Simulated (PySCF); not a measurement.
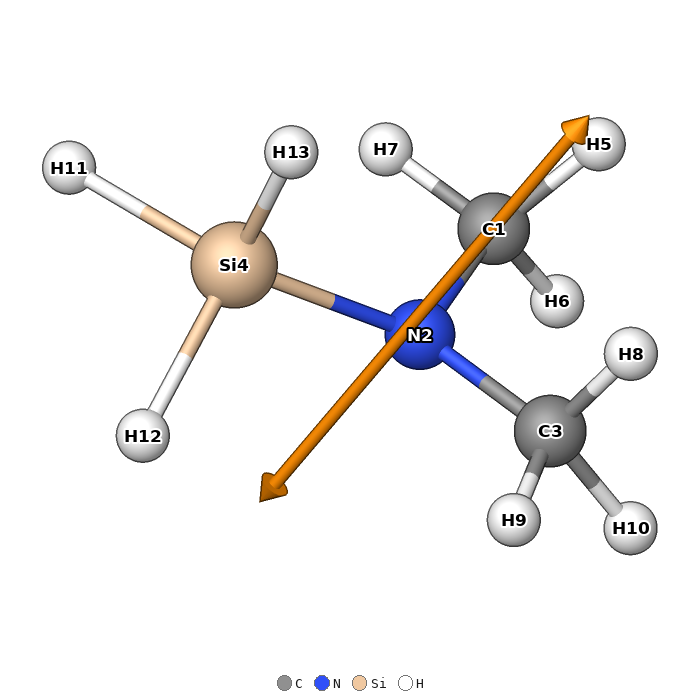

The double arrow shows the direction of the transition dipole to excited singlet state 2 (its length means nothing). Geometry: a frame of a GFN2-xTB molecular-dynamics simulation, not a minimum. Level of theory: TDDFT PBE0/def2-SVPD, vertical, gas phase, core orbitals frozen in the response (PySCF 2.14.0).

### Give its energy, strength and character.

5.77 eV (215 nm), oscillator strength 0.029, mainly HOMO → LUMO+1 (weight 0.98); transition dipole 1.14 D.

The TDDFT PBE0/def2-SVPD run behind this (13 atoms in its input) needed 35 s on one thread (processor not recorded).
